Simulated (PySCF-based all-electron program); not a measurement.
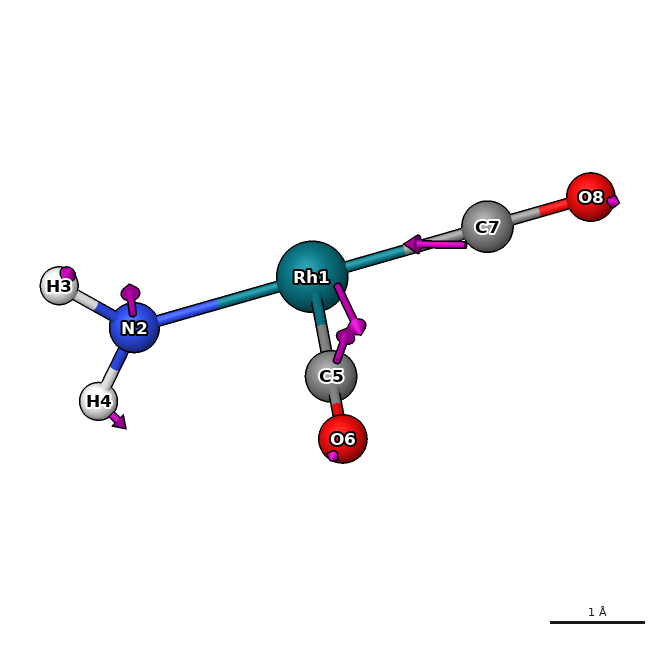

Arrows show the forces on the atoms, 0.4 Å of arrow for 1 eV/Å; forces under a tenth of the largest aren't drawn. Charge 0, singlet. Level of theory: PBE, all-electron, scalar-relativistic (Koelling-Harmon), large uncontracted Gaussian sets (PySCF-based all-electron program).

Question: On which atom is the force largest, and how large is it?

Answer: On Rh1: 2.49 eV/Å.

Question: Along which bond is the force strongest?

Answer: Rh1–C5, now 1.830 Å: the forces pull its atoms together, so a first step downhill shortens it.

List the force components in the frame of the picture (x right, y up, z towards the viewer), in eV/Å.

| atom | Fx | Fy | Fz |
| --- | --- | --- | --- |
| Rh1 | 0.63 | −1.33 | 2.01 |
| N2 | −0.09 | 0.82 | −1.11 |
| H3 | 0.19 | 0.26 | 0.51 |
| H4 | 0.43 | −0.43 | −0.02 |
| C5 | 0.34 | 0.93 | −1.06 |
| O6 | −0.13 | −0.22 | 0.24 |
| C7 | −1.69 | 0.03 | −0.78 |
| O8 | 0.31 | −0.06 | 0.22 |
